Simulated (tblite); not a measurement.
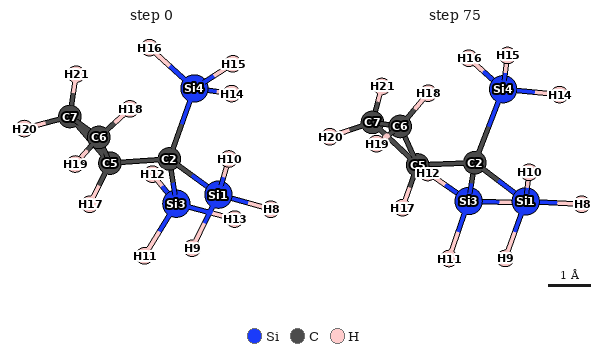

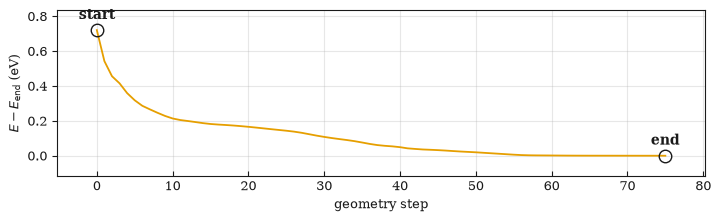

First and last geometry of a relaxation of C$_{4}$H$_{14}$Si$_{3}$, with the history of the run. The picture is a ball-and-stick view, seen from a free direction.

Method: GFN2-xTB geometry optimisation, gas phase in tblite 0.8.0. 

What do the curves and the structures tell?

Answer. It converged. H14 moves most after the best rigid fit: 0.97 Å. Largest moves by element: H 0.97 Å, Si 0.29 Å, C 0.29 Å. Among the contacts that change: C2–Si4 1.841 → 1.909 Å, C7–H20 1.124 → 1.081 Å, C2–C5 1.479 → 1.517 Å, Si4–H14 1.498 → 1.464 Å. Among the angles between lasting bonds that change: C2–C5–C6 112.8° → 123.4°, Si1–C2–Si3 102.4° → 110.3°, C5–C7–H21 125.6° → 118.6°. Among other motions, torsion angles change about C2–Si4 by about 45°, C2–C5 by about 25°. After 75 geometry steps the energy has fallen by 0.721 eV. The run took 1.2 s on 1 thread of Intel(R) Xeon(R) Processor @ 2.70GHz, with other jobs on the host.

```tsv
step	E − E(0), eV
0	0.0000
1	-0.1782
2	-0.2646
3	-0.3055
4	-0.3617
5	-0.4027
6	-0.4343
7	-0.4548
8	-0.4743
9	-0.4924
10	-0.5070
13	-0.5276
17	-0.5445
20	-0.5549
24	-0.5728
27	-0.5890
31	-0.6194
34	-0.6372
37	-0.6596
41	-0.6784
44	-0.6866
48	-0.6967
51	-0.7039
54	-0.7120
58	-0.7188
61	-0.7197
65	-0.7204
68	-0.7205
72	-0.7207
75	-0.7208
```
